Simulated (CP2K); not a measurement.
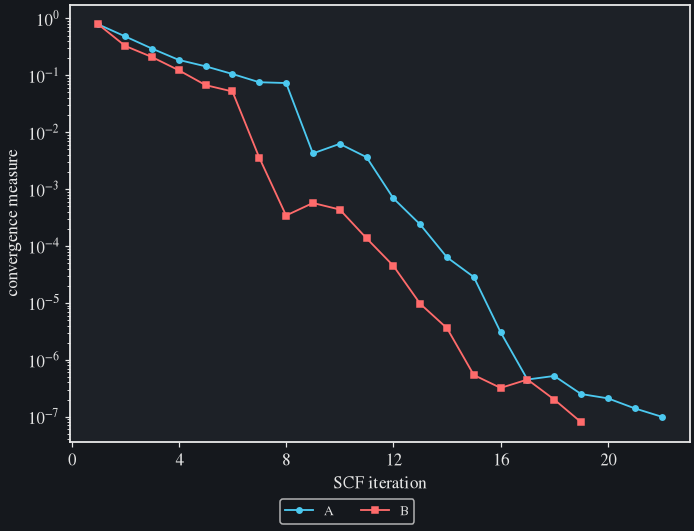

Two SCF runs that differ in one setting.
System: C3H6Se (SMILES CC1C[Se]1).
Method: RHF PM3 (CP2K).

A: usual settings
B: alpha set to 0.6 (from 0.4)

> Which runs converged, and in how many iterations?

Run B converged in 19 iterations. Run A converged in 22 iterations. CP2K mixes the density linearly, with weight alpha, until the error falls below EPS_DIIS, and only then turns to DIIS. That happens at step 8 with the usual settings and at step 6 in the changed run. Both end at the same energy within 1 meV.

Of two timed runs behind this (inputs of 10 atoms), the shorter needed 0.86 s of wall time and the longer 0.88 s, on one thread of Intel Xeon 6975P-C (Granite Rapids). The hosts were shared with other jobs, which can slow a run.
